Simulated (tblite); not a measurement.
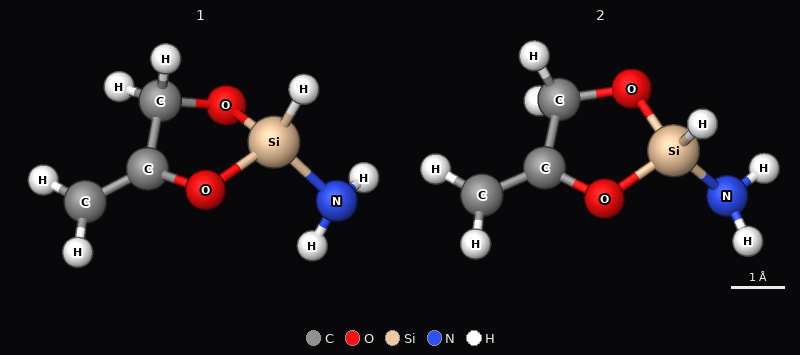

Two geometries of C₃H₇NO₂Si, drawn at one scale. One is the start of a relaxation, the other its converged end. A ball-and-stick model, seen face on.

Level of theory: tblite 0.8.0, GFN2-xTB geometry optimisation, gas phase. 

### Which one is relaxed?

Structure 2 is the relaxed one. The energy falls by 86.6 kJ/mol in 114 geometry steps. The largest moves after the best rigid fit, 0.75 Å, are those of H atoms. Largest moves by element: H 0.75 Å, O 0.56 Å, N 0.46 Å, C 0.27 Å, Si 0.17 Å. Among the contacts that change: O–Si 1.752 → 1.649 Å, O–Si 1.732 → 1.636 Å, N–Si 1.794 → 1.718 Å, H–N 1.050 → 1.007 Å. Bond angles that change, for instance: C–O–Si 99.7° → 111.5°, C–O–Si 102.9° → 111.6°, O–Si–H 114.5° → 107.9°. Among other motions, torsion angles change about C–C by about 50°, C–O by about 45°, O–Si by about 25°. Cost: 0.52 s on 1 thread of Arm Neoverse V2, with other jobs on the host.
